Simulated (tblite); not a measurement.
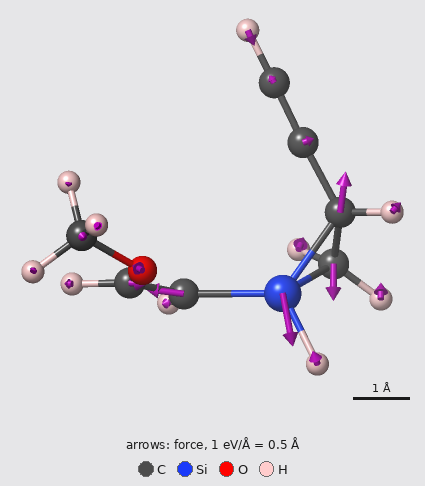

Starting geometry of C7H10OSi with the computed forces as purple arrows. Style: ball-and-stick. Shown at a tilt.

Method: GFN2-xTB geometry optimisation, gas phase (tblite 0.8.0). 

**Is this structure relaxed? If not, where do the atoms go?**

It isn't relaxed: the largest force vector, on the Si atom, is 2.00 eV/Å. The final displacements have little in common with the starting forces (cosine between the two patterns 0.05). The largest moves after the best rigid fit, 2.28 Å, are those of H atoms. Largest moves by element: H 2.28 Å, C 1.62 Å, Si 0.72 Å, O 0.44 Å. Some distances before and after: C–Si 1.845 → 1.913 Å, C–Si 1.817 → 1.858 Å, C–C 1.501 → 1.539 Å, H–Si 1.483 → 1.452 Å. Bond angles that change, for instance: C–Si–H 105.5° → 117.4°, Si–C–H 112.9° → 120.8°, C–Si–C 109.5° → 117.4°. Over 223 geometry steps the energy falls by 51.5 kJ/mol.

Time and hardware: the GFN2-xTB geometry optimisation behind this (19 atoms in its input) took 3.2 s on one thread of Arm Neoverse N1, with a peak memory of 0.18 GiB. The host was shared, so the time is rough.
